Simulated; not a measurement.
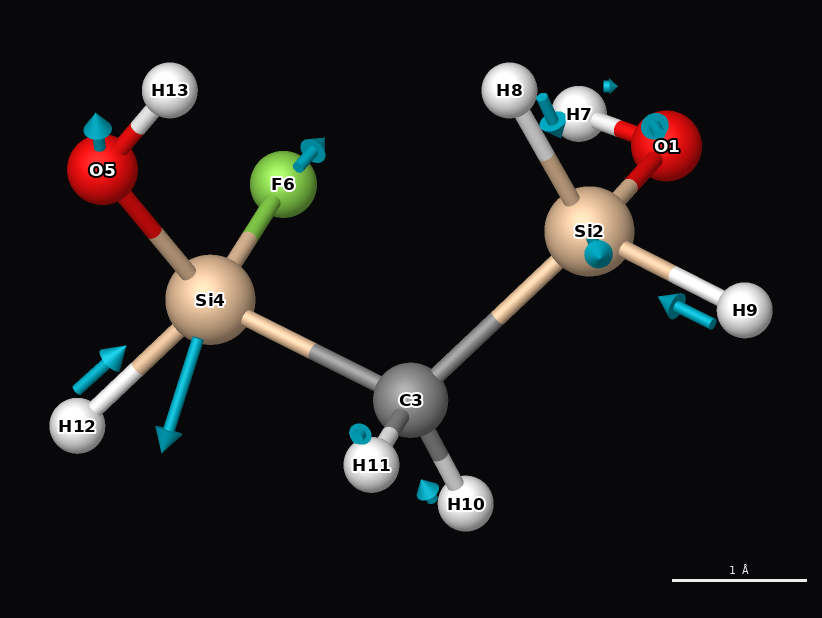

Arrows show the forces on the atoms, 3 Å of arrow for 1 eV/Å; forces under a tenth of the largest aren't drawn. Level of theory: ωB97M-V/def2-TZVPP.

### On which atom is the force largest, and how large is it?

On Si4: 0.30 eV/Å.

### Along which bond is the force strongest?

Si4–H12, now 1.475 Å: the forces pull its atoms together, so a first step downhill shortens it.

List the force components in the frame of the picture (x right, y up, z towards the viewer), in eV/Å.

```
atom     Fx     Fy     Fz
  O1  −0.03   0.04  −0.10
 Si2   0.02  −0.05   0.26
  C3   0.01  −0.02   0.00
 Si4  −0.09  −0.29  −0.03
  O5  −0.01   0.09   0.09
  F6   0.07   0.08  −0.09
  H7   0.04   0.00   0.00
  H8   0.05  −0.10  −0.09
  H9  −0.14   0.07  −0.08
 H10  −0.03   0.05   0.05
 H11   0.02   0.03  −0.06
 H12   0.12   0.11   0.07
 H13  −0.03  −0.01   0.00
```

Time and hardware: the wB97M-V/def2-TZVPP single point behind this (13 atoms in its input) needed 3.1 s of wall time on one NVIDIA H100 GPU, with 2 threads of AMD EPYC 7R13. The host and GPU were shared with other jobs. The program was a development build.
